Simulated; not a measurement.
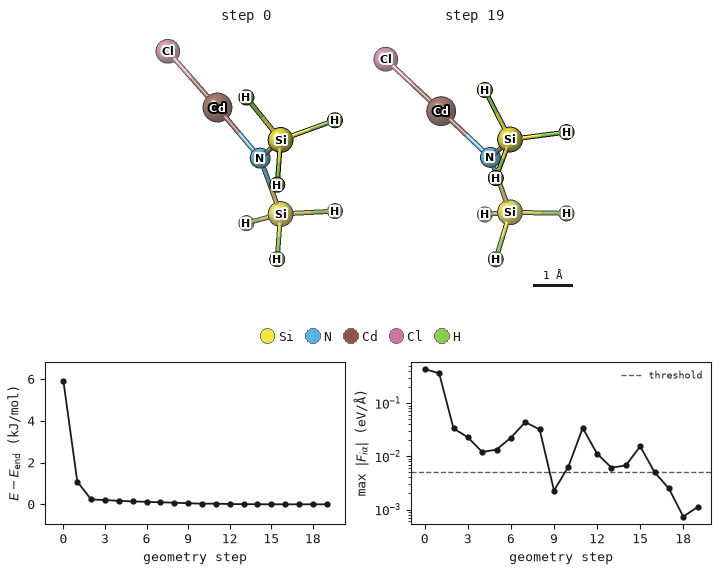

First and last geometry of a relaxation of CdSi$_{2}$NH$_{6}$Cl, with the history of the run. Style: ball-and-stick. Shown from a free direction.

The start comes from PBE-D4/def2-SVP.

All numbers below come from RKS PBE0-D4/def2-TZVP.

The input:
```yaml
crystal:
  periodic: [false, false, false]
  atoms:
    - {symbol: Si, position_ang: [-1.162981, -0.020428, 1.219419]}
    - {symbol: N, position_ang: [-0.028604, 0.113284, -0.114192]}
    - {symbol: Si, position_ang: [1.635550, -0.442505, -0.039441]}
    - {symbol: Cd, position_ang: [-0.741949, 0.736551, -1.908280]}
    - {symbol: Cl, position_ang: [-1.534656, 1.481888, -3.919713]}
    - {symbol: H, position_ang: [-0.525064, 0.461118, 2.499917]}
    - {symbol: H, position_ang: [-2.368969, 0.835103, 0.911024]}
    - {symbol: H, position_ang: [-1.656592, -1.429535, 1.455506]}
    - {symbol: H, position_ang: [2.382594, 0.118617, -1.226108]}
    - {symbol: H, position_ang: [1.774864, -1.946812, -0.090807]}
    - {symbol: H, position_ang: [2.291207, 0.035819, 1.233275]}
basis:
  gaussian: {orbitals: def2-TZVP}
hamiltonian: {xc: pbe0, dispersion: d4}
relax: {f_tol: 0.005, max_steps: 150}
```

Run as
```bash
dft run in.yaml --threads 4 --pin off --events-out ev --progress --plain --max-ram 11315MiB
```

Read the history and describe the run.

Answer. It converged. The largest moves after the best rigid fit, 0.39 Å, are those of H7 and H9. Largest moves by element: H 0.39 Å, Cl 0.37 Å, Cd 0.17 Å, N 0.06 Å, Si 0.06 Å. Some distances before and after: N2–Si3 1.756 → 1.722 Å, Cd4–Cl5 2.287 → 2.263 Å, Si1–H6 1.509 → 1.490 Å, N2–Cd4 2.029 → 2.013 Å. Over 19 geometry steps the energy falls by 5.89 kJ/mol. Largest force component: 0.43 eV/Å at the start, 0.0011 eV/Å at the end. The forces were under the threshold at step 9 (counted from 0), but the run went on from there. Cost: 2.1 min on 4 threads of Arm Neoverse V1, with other jobs on the host.

```tsv
step	E − E(0), kJ/mol	largest force component, eV/Å
0	0.00	0.4350
1	-4.80	0.3634
2	-5.66	0.0334
3	-5.68	0.0227
4	-5.72	0.0120
5	-5.75	0.0134
6	-5.77	0.0225
7	-5.79	0.0440
8	-5.81	0.0319
9	-5.84	0.0023
10	-5.86	0.0064
11	-5.86	0.0341
12	-5.87	0.0112
13	-5.88	0.0061
14	-5.88	0.0067
15	-5.89	0.0154
16	-5.89	0.0050
17	-5.89	0.0025
18	-5.89	0.0007
19	-5.89	0.0011
```
